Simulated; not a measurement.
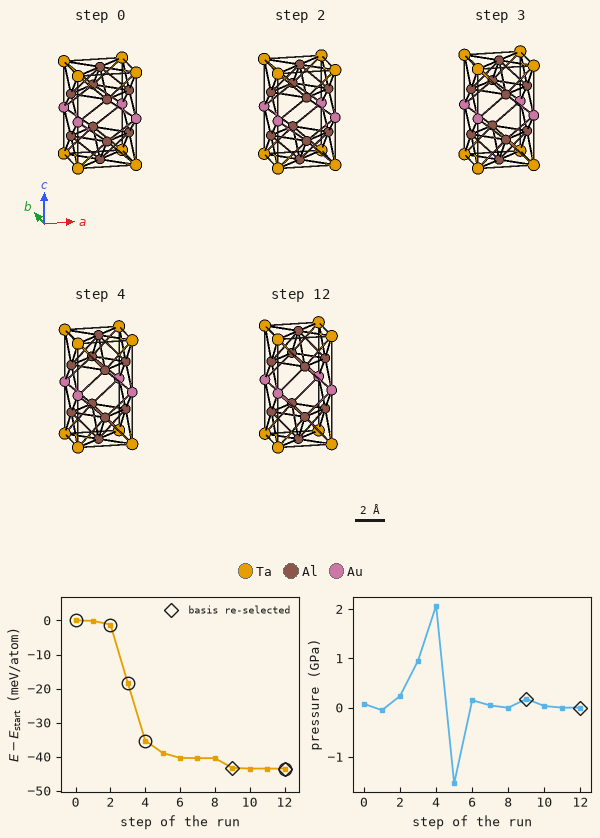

Frames of a relaxation of a crystal of TaAl5Au (a generated structure, set up in P4/mmm), marked on the history of the run. Style: ball-and-stick. Shown: the cell of the calculation, slightly off an axis.

Level of theory: DFT PBE, scalar-relativistic, plane waves, PAW. Set-up: plane-wave cutoff 420 eV; k-point mesh 10 × 10 × 6; occupations gaussian; smearing width 0.1 eV; no spin polarisation; cell and atoms relaxed; force threshold 0.01 eV/Å; at most 80 steps.

Q: What happens along the run?

A: Over 10 accepted moves (12 points after the start) the energy falls by 43.5 meV per atom. Largest force component: 0.01 eV/Å at the start, 0.00014 eV/Å at the end. Pressure: 0.08 GPa at the start and 0.00 GPa at the end. At 2 points the geometry stayed and the basis and grid were re-selected for the new cell (energy shift of 2.8 meV per atom at most each time). The largest moves relative to the cell, 0.033 Å, are those of Al atoms. Au and Ta stay in place. The drawn cell changes as follows: a = b 4.235 → 3.912 Å (−7.6 %), c 6.763 → 7.913 Å (+17.0 %); the volume changes by −0.2 %. Among the contacts that change: Al–Al 2.995 → 2.766 Å, Al–Ta 2.995 → 2.766 Å, Al–Al 2.805 → 2.884 Å, Al–Ta 2.805 → 2.884 Å. The space group stays P4/mmm (No. 123). Energy changes below include the shifts from bases selected anew. From step 0 to 2: volume −0.2 %, energy −1.2 meV per atom. From step 2 to 3: volume −0.8 %, energy −17.2 meV per atom. From step 3 to 4: volume −1.1 %, energy −16.8 meV per atom. From step 4 to 12: Al atoms move most (0.03 Å), volume +2.0 %, energy −8.2 meV per atom.

| step | E − E(0), meV/atom | largest force component, eV/Å | pressure, GPa | volume, Å³/atom | note |
| --- | --- | --- | --- | --- | --- |
| 0 | 0.00 | 0.0100 | 0.08 | 17.331 |  |
| 1 | -0.11 | 0.0011 | -0.05 | 17.349 |  |
| 2 | -1.22 | 0.0375 | 0.24 | 17.300 |  |
| 3 | -18.42 | 0.0471 | 0.96 | 17.156 |  |
| 4 | -35.26 | 0.0665 | 2.07 | 16.962 |  |
| 5 | -38.88 | 0.0485 | -1.54 | 17.525 |  |
| 6 | -40.35 | 0.0128 | 0.15 | 17.245 |  |
| 7 | -40.42 | 0.0149 | 0.05 | 17.265 |  |
| 8 | -40.42 | 0.0002 | 0.00 | 17.270 |  |
| 9 | -43.27 | 0.0020 | 0.18 | 17.270 | same geometry, new basis |
| 10 | -43.48 | 0.0005 | 0.03 | 17.297 |  |
| 11 | -43.48 | 0.0001 | 0.00 | 17.302 |  |
| 12 | -43.49 | 0.0001 | 0.00 | 17.302 | same geometry, new basis |

Time and hardware: the PBE cell relaxation behind this (7 atoms in its input) took 3.9 min of wall time on one thread of Arm Neoverse V2, with a peak memory of 0.55 GiB. Command: `dft run input.yaml --threads 1 --pin off --max-ram 2048MiB --backend cpu --events-out ev --progress --plain --runs-dir out`. The host was shared, so the time is rough. The program was a development build.
